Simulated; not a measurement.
# Simulated STM of Be(0001)-(√3×√3)R30°-As, fcc site, part 3 of 4

Aim: Tersoff-Hamann images and vacuum spectra of Be(0001)-(√3×√3)R30°-As, fcc site.

Plane-wave DFT, r2SCAN, built-in PAW (the session's first sound run).

So far, work function, upper face (eV): step 2 (relaxing the slab) 5.21; step 3 (band densities for the images) 5.21.

**4. Another functional: hamiltonian.xc = "lda"**

This step: plane-wave DFT, LDA, built-in PAW; Tersoff-Hamann images, but for the change named below.

The geometry is kept and the functional is LDA; other changes against the main runs: but for the change named below files and cutoff 500 → 420.

Input file input.yaml:

```yaml
crystal:
  lattice:
    - [3.9663963493, 0.0, 0.0]
    - [1.9831981747, 3.435, 0.0]
    - [0.0, 0.0, 24.1317495328]
  atoms:
    - { symbol: Be, position: [0.0, 0.3333333333, 0.3522330608] }
    - { symbol: Be, position: [0.3333333333, 0.6666666667, 0.3522330608] }
    - { symbol: Be, position: [0.6666666667, 0.0, 0.3522330608] }
    - { symbol: Be, position: [1.7e-09, 0.0, 0.4265838656] }
    - { symbol: Be, position: [0.3333333333, 0.3333333317, 0.4265838656] }
    - { symbol: Be, position: [0.666666665, 0.6666666683, 0.4265838656] }
    - { symbol: Be, position: [-0.0007611815, 0.3340945148, 0.5016920277] }
    - { symbol: Be, position: [0.3333333333, 0.6659054852, 0.5016920277] }
    - { symbol: Be, position: [0.6674278481, 0.0, 0.5016920277] }
    - { symbol: Be, position: [-0.0050254846, 0.0, 0.5773701995] }
    - { symbol: Be, position: [0.3333333333, 0.338358818, 0.5773701995] }
    - { symbol: Be, position: [0.6716921513, 0.661641182, 0.5773701995] }
    - { symbol: As, position: [0.3333333333, 1.0, 0.6505063731] }
kpoints:
  mp_grid: { grid: [18, 18, 1] }
hamiltonian:
  xc: lda
scf:
  occupations: { method: fermi_dirac, width: 0.05 }
  convergence: { dr2_threshold: 1.0e-09 }
  n_extra_bands: 26
efield:
  axis: 3
  dipole_correction: true
  ramp_position: 0.97
  ramp_width: 0.06
output:
  band_densities: [{ e_range: [-1.0, 0] }, { e_range: [0, 1.0] }]
  write_potential: true
  write_density: true
  volumetric_format: npy
```

Command:

```sh
$ dft run input.yaml --threads 4 --pin off --max-ram 6144MiB --backend cpu --events-out ev --progress --plain --runs-dir out
```

Numbers of over 12 decimals in the logs are rounded to 6 here.

The log of the run:

```text
[...]
Crystal: 13 atoms, lattice volume = 328.785 Å³
Basis set: ecut = 420 eV, 6489 PW (Γ)
Bands: 46, of which v1, the nominal top of the filled ones, is band 20 counted from 1 (19 counted from 0)
Symmetry: 6 space group operations
[...]
k-points: 37 of 324 (time reversal used)
[...]
SCF iter   1: F=—  HF=-5828.938705 eV  |F-HF|=—  |Δ(HF+E_count)|=         —  Δρ=4.74e-3  dr2=7.51e-1  ethr=1.77e-3  p=0.072 e·Å  D=3.98e-2 V/Å  ΔV_dip=-0.96 eV  dr2_dipole=2.74e-1  V_vac-E_F(+/−)=4.67/5.63 eV  ⟨swp⟩=9.9  Hψ=12180  notcnv=0  defer=501
[...]
SCF iter  10: F=-5828.877251 eV  HF=-5828.877251 eV  |F-HF|=5.15e-10  |Δ(HF+E_count)|=  1.07e-10  Δρ=1.88e-7  dr2=5.20e-10  ethr=2.56e-12  p=0.017 e·Å  D=9.14e-3 V/Å  ΔV_dip=-0.22 eV  dr2_dipole=1.19e-10  V_vac-E_F(+/−)=5.26/5.48 eV  ⟨swp⟩=17.9  Hψ=12076  notcnv=0
SCF 1 converged in 10 iterations: F = -5828.877251 eV  dr2 = 5.20e-10
[...]
SCF converged after 10 iterations
Free energy (F): -5828.877251 eV
[...]
Internal energy: -5828.844114 eV  (E = F + TS)
E sigma→0 (E₀):  -5828.860683 eV
Entropy (-TS):   -0.033137 eV (-2.549 meV/atom)
Fermi energy:    -0.603792 eV
Dipole field:    D = 0.009124 V/Å  (p = 0.016578 e·Å, saw-weighted, corrected)
Work function:   Φ+ = 5.2599 eV   Φ− = 5.4801 eV
[...]
--- Band table (eV; the first three rows and the last of 37) ---
  k-point 0: bands = [... 16 lower, -1.3770, -1.1696, -1.1696, -0.9390, -0.5535, 0.0924, 0.0924, 0.9249, ... 22 higher]
  k-point 1: bands = [... 16 lower, -1.2834, -1.0191, -0.8217, -0.6806, -0.4564, 0.1387, 0.3233, 0.7920, ... 22 higher]
  k-point 2: bands = [... 16 lower, -1.5459, -1.0398, -0.5092, -0.3254, -0.1881, 0.5014, 0.5770, 1.0414, ... 22 higher]
  k-point 36: bands = [... 16 lower, -2.8444, -2.0842, -0.4792, -0.4792, 0.1547, 1.8280, 1.8280, 2.6339, ... 22 higher]
--- Band densities, each state counted as filled ---
  window                                       electrons  max residual (eV)  cut levels
  e_range: [-1, 0]                              3.487654             7.5e-6           0
  e_range: [0, 1]                               3.000000             4.7e-4           0
```

Wall time 18 s (4 threads of Arm Neoverse V1, shared host); peak memory 1 GiB.

This step gave:

* energy at zero smearing: -5828.8607 eV
* work function, upper face: 5.260 eV
* work function, lower face: 5.480 eV
* dipole along the normal: 0.01658 e·Å
* decay constant at -1 V: 1.384 Å⁻¹
* decay constant at +1 V: 1.254 Å⁻¹
* step between the vacuum levels: -0.2202 eV

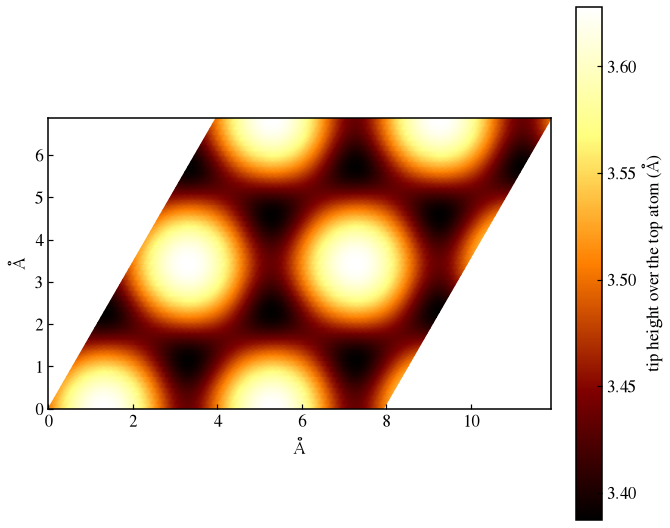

Tip height over the top atom over a1 and a2. Constant current at the density 1.261e-05 e/Å^3, sample bias -1 V. The cell is repeated, with its origin at the lower left corner.

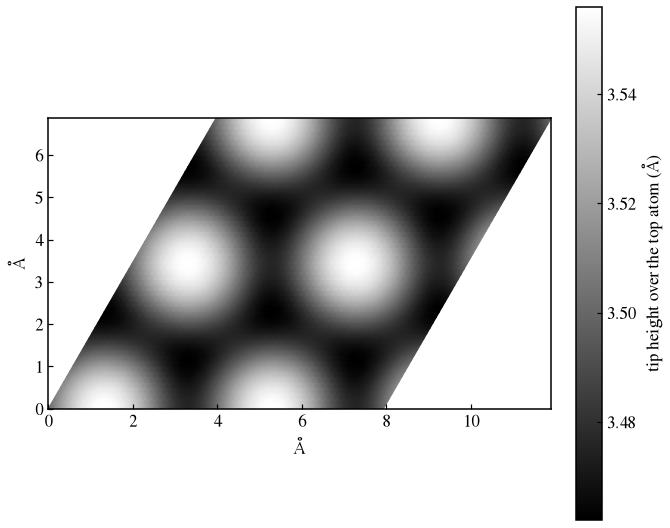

Tip height over the top atom over a1 and a2. Constant current at the density 3.263e-05 e/Å^3, sample bias +1 V. The cell is repeated, with its origin at the lower left corner.

The work function comes to 5.26 eV, +0.05 eV from the first level.

**5. Another functional: hamiltonian.xc = "rpbe"**

This step: plane-wave DFT, RPBE, built-in PAW; Tersoff-Hamann images, but for the change named below.

The geometry is kept and the functional is RPBE; other changes against the main runs: but for the change named below files and cutoff 500 → 420.

Changes to input.yaml since step 4:

```diff
@@ -22,3 +22,3 @@
 hamiltonian:
-  xc: lda
+  xc: rpbe
 scf:
```

The log of the run:

```text
[...]
Crystal: 13 atoms, lattice volume = 328.785 Å³
Basis set: ecut = 420 eV, 6489 PW (Γ)
Bands: 46, of which v1, the nominal top of the filled ones, is band 20 counted from 1 (19 counted from 0)
Symmetry: 6 space group operations
[...]
k-points: 37 of 324 (time reversal used)
[...]
SCF iter   1: F=—  HF=-5983.573606 eV  |F-HF|=—  |Δ(HF+E_count)|=         —  Δρ=3.59e-3  dr2=3.66e-1  ethr=1.77e-3  p=0.072 e·Å  D=3.98e-2 V/Å  ΔV_dip=-0.96 eV  dr2_dipole=7.39e-2  V_vac-E_F(+/−)=4.35/5.31 eV  ⟨swp⟩=9.8  Hψ=12015  notcnv=0  defer=524
[...]
SCF iter  10: F=-5983.535747 eV  HF=-5983.535747 eV  |F-HF|=1.73e-11  |Δ(HF+E_count)|=  1.82e-10  Δρ=1.17e-7  dr2=1.06e-10  ethr=2.56e-12  p=0.023 e·Å  D=1.24e-2 V/Å  ΔV_dip=-0.30 eV  dr2_dipole=1.68e-13  V_vac-E_F(+/−)=4.91/5.21 eV  ⟨swp⟩=18.7  Hψ=12298  notcnv=0
SCF 1 converged in 10 iterations: F = -5983.535747 eV  dr2 = 1.06e-10
[...]
SCF converged after 10 iterations
Free energy (F): -5983.535747 eV
[...]
Internal energy: -5983.503958 eV  (E = F + TS)
E sigma→0 (E₀):  -5983.519853 eV
Entropy (-TS):   -0.031789 eV (-2.445 meV/atom)
Fermi energy:    -0.302288 eV
Dipole field:    D = 0.012387 V/Å  (p = 0.022508 e·Å, saw-weighted, corrected)
Work function:   Φ+ = 4.9131 eV   Φ− = 5.2120 eV
[...]
--- Band table (eV; the first three rows and the last of 37) ---
  k-point 0: bands = [... 16 lower, -1.0657, -0.8639, -0.8639, -0.6294, -0.2479, 0.4007, 0.4007, 1.2255, ... 22 higher]
  k-point 1: bands = [... 16 lower, -0.9709, -0.7199, -0.5088, -0.3782, -0.1463, 0.4510, 0.6364, 1.1027, ... 22 higher]
  k-point 2: bands = [... 16 lower, -1.2378, -0.7445, -0.1995, -0.0175, 0.1202, 0.8070, 0.9066, 1.3638, ... 22 higher]
  k-point 36: bands = [... 16 lower, -2.5570, -1.8118, -0.1688, -0.1688, 0.4640, 2.1682, 2.1682, 2.9606, ... 22 higher]
--- Band densities, each state counted as filled ---
  window                                       electrons  max residual (eV)  cut levels
  e_range: [-1, 0]                              3.475309             6.5e-6           0
  e_range: [0, 1]                               2.925926             4.5e-4           0
```

Wall time 18 s (4 threads); peak memory 1.1 GiB; 69 s of CPU time.

This step gave:

```
energy at zero smearing        : -5983.5199 eV
work function, upper face      : 4.913 eV
work function, lower face      : 5.212 eV
dipole along the normal        : 0.02251 e·Å
decay constant at -1 V         : 1.338 Å⁻¹
decay constant at +1 V         : 1.203 Å⁻¹
step between the vacuum levels : -0.2989 eV
```

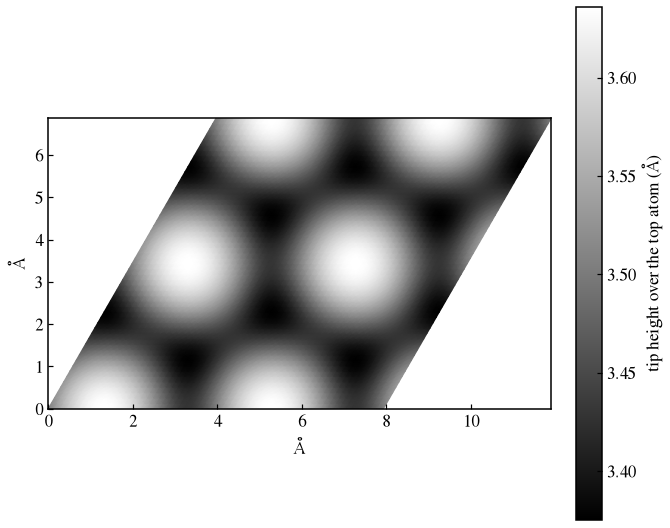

Tip height over the top atom over a1 and a2. Constant current at the density 1.457e-05 e/Å^3, sample bias -1 V. The cell is repeated, with its origin at the lower left corner.

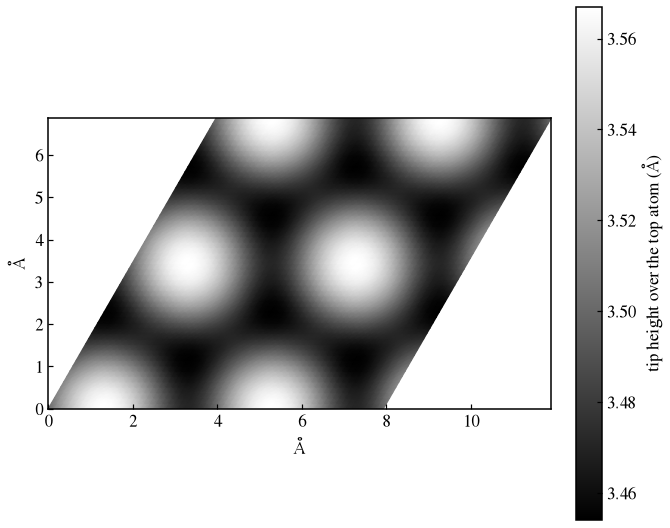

Tip height over the top atom over a1 and a2. Constant current at the density 4.010e-05 e/Å^3, sample bias +1 V. The cell is repeated, with its origin at the lower left corner.

The work function comes to 4.91 eV, -0.30 eV from the first level.

**6. A changed input**

This step: plane-wave DFT, r2SCAN, built-in PAW; Tersoff-Hamann images.

A run with a changed input: it repeats the earlier run that gave the images with kpoints.mp_grid.grid from [18, 18, 1] to [5, 5, 1]; its output block differs too.

Changes to input.yaml since step 5:

```diff
@@ -20,5 +20,5 @@
 kpoints:
-  mp_grid: { grid: [18, 18, 1] }
+  mp_grid: { grid: [5, 5, 1] }
 hamiltonian:
-  xc: rpbe
+  xc: r2scan
 scf:
```

The log of the run:

```text
[...]
Crystal: 13 atoms, lattice volume = 328.785 Å³
Basis set: ecut = 500 eV, 8337 PW (Γ), exchange–correlation on 120×120×720 points (64 copies of the dense FFT grid, shifted against one another)
Bands: 46, of which v1, the nominal top of the filled ones, is band 20 counted from 1 (19 counted from 0)
Symmetry: 6 space group operations
[...]
k-points: 5 of 25 (time reversal used)
[...]
SCF iter   1: F=—  HF=-5981.563911 eV  |F-HF|=—  |Δ(HF+E_count)|=         —  Δρ=5.51e-3  dr2=1.22e0  dr2_τ=2.76e-1  ethr=1.77e-3  p=0.072 e·Å  D=3.98e-2 V/Å  ΔV_dip=-0.96 eV  dr2_dipole=4.40e-1  V_vac-E_F(+/−)=4.46/5.42 eV  ⟨swp⟩=10.0  Hψ=1688  notcnv=0  defer=54
[...]
SCF iter  13: F=-5981.554219 eV  HF=-5981.554219 eV  |F-HF|=1.78e-10  |Δ(HF+E_count)|=  4.32e-10  Δρ=5.38e-8  dr2=1.49e-10  dr2_τ=2.14e-13  ethr=1.00e-12  p=0.014 e·Å  D=7.95e-3 V/Å  ΔV_dip=-0.19 eV  dr2_dipole=1.74e-11  V_vac-E_F(+/−)=5.17/5.36 eV  ⟨swp⟩=3.6  Hψ=656  notcnv=0
SCF 1 converged in 13 iterations: F = -5981.554219 eV  dr2 = 1.49e-10
[...]
SCF converged after 13 iterations
[...]
Free energy (F): -5981.554219 eV
[...]
Internal energy: -5981.524637 eV  (E = F + TS)
E sigma→0 (E₀):  -5981.539428 eV
Entropy (-TS):   -0.029582 eV (-2.276 meV/atom)
Fermi energy:    -0.461858 eV
Dipole field:    D = 0.007950 V/Å  (p = 0.014445 e·Å, saw-weighted, corrected)
Work function:   Φ+ = 5.1701 eV   Φ− = 5.3619 eV
[...]
--- Band table (eV; the first three rows and the last of 5) ---
  k-point 0: bands = [... 16 lower, -1.2335, -1.0082, -1.0082, -0.8235, -0.4345, 0.2757, 0.2757, 1.1367, ... 22 higher]
  k-point 1: bands = [... 16 lower, -2.2778, -1.5428, -0.6818, -0.3361, 0.7461, 1.2806, 1.7566, 2.2856, ... 22 higher]
  k-point 2: bands = [... 16 lower, -2.4223, -2.2558, -1.3132, -0.8778, 0.2417, 1.8151, 2.3297, 2.4863, ... 22 higher]
  k-point 4: bands = [... 16 lower, -2.4203, -1.9084, -0.6263, -0.5313, 0.0376, 2.0355, 2.2720, 3.0813, ... 22 higher]
--- Band densities, each state counted as filled ---
  window                                       electrons  max residual (eV)  cut levels
  e_range: [-1, 0]                              2.800000             6.5e-7           0
  e_range: [0, 1]                               2.640000             1.7e-4           0
```

The job ended after 11 s (4 threads; peak memory 1.2 GiB; 41 s of CPU time).

```
                                    quantity  this run  earlier run  difference
              work function, upper face (eV)     5.170        5.214      -0.044
              work function, lower face (eV)     5.362        5.357      0.0045
               dipole along the normal (e·Å)   0.01444      0.01081      0.0036
                decay constant at -1 V (Å⁻¹)     1.376        1.400      -0.024
corrugation at -1 V, setpoint from 3.5 Å (Å)    0.1787       0.2459      -0.067
                decay constant at +1 V (Å⁻¹)     1.308        1.282       0.026
corrugation at +1 V, setpoint from 3.5 Å (Å)    0.1781       0.1381       0.040
```

What moves beyond 0.01 in its unit (for the dipole 0.5 % and 5e-5 e·Å, for corrugations under 0.1 Å a tenth of their size): dipole along the normal (+0.00363 e·Å), corrugation at -1 V, setpoint from 3.5 Å (-0.0672 Å), work function, upper face (-0.0437 eV), corrugation at +1 V, setpoint from 3.5 Å (+0.0401 Å) and decay constant at +1 V (+0.0262 Å⁻¹), among others.

The change shows in the results, which are not taken further.

(Continued in part 4 of 4.)

[Logs are printed without paths, hosts, clocks, repeated set-up lines and the standing remarks that a program may print on its own settings, such as how far it seeks lower states.]

[Hosts, paths, dates, database ids (printed as entryN), source tags and the programs' standing remarks are cut or masked in the printed files.]
